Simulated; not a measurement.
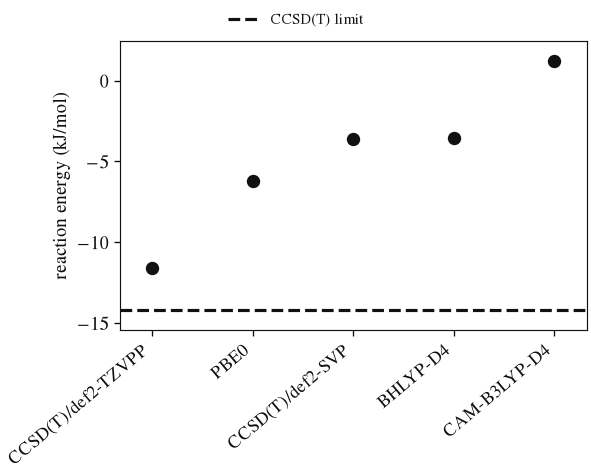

Electronic reaction energy of CH₅BTe (CB[TeH]) + InH₃ ([InH3]) → InBH₄Te ([InH2][BH][TeH]) + CH₄ (C) (SMILES in brackets) at several levels (functionals in def2-TZVPP unless a basis is named), isolated molecules at PBE0-D4 triple-zeta geometries, minima by their frequencies, no zero-point or thermal terms. The line is frozen-core CCSD(T) at the basis limit (MP2 extrapolated from triple and quadruple zeta, plus CCSD(T) less MP2 in a smaller set). No dispersion term is added to PBE0. The distance of CCSD(T)/def2-TZVPP and CCSD(T)/def2-SVP to the limit includes basis error. Core potentials past Kr.

Q: What do zero-point energy and temperature add?

A: Zero-point change 8.0 kJ/mol; at 298.15 K and 1 bar the CCSD(T) limit plus thermal terms gives an enthalpy of reaction of −4.3 and a free energy of −4.2 kJ/mol (harmonic PBE0-D4 modes, ideal gas).

Q: Give the values.

A:
| level | kJ/mol | less CCSD(T) limit |
| --- | --- | --- |
| CCSD(T)/def2-TZVPP | −11.6 | 2.6 |
| PBE0 | −6.2 | 8.0 |
| CCSD(T)/def2-SVP | −3.6 | 10.6 |
| BHLYP-D4 | −3.5 | 10.7 |
| CAM-B3LYP-D4 | 1.2 | 15.4 |
| CCSD(T) limit | −14.2 | 0.0 |

Note: outer-core shells are correlated without core-valence functions, which makes the correlated values less sure; spin-orbit coupling is left out, and with In and Te it can shift these values.
